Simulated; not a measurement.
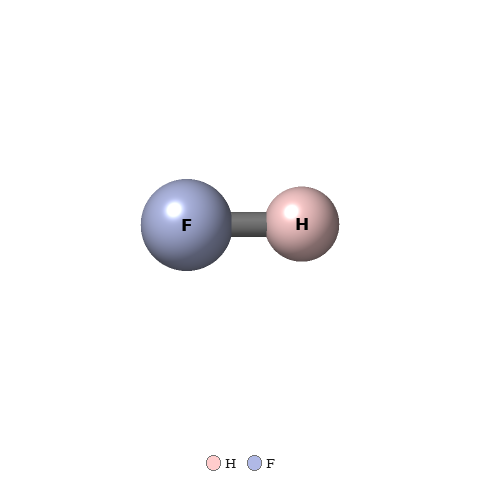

The geometry was computed by an optimisation with PBE0-D4/def2-TZVP. Method: RKS PBE0-D4/def2-TZVP.

**Give the dipole moment at this level.**

1.93 D.

**Estimate the harmonic zero-point energy.**

24.8 kJ/mol.

A run of the PBE0-D4/def2-TZVP vibrational analysis behind this (2 atoms in its input) took 0.8 s (wall time) on 4 threads of Arm Neoverse V2. The host was shared, so the time is rough. The program was a development build.
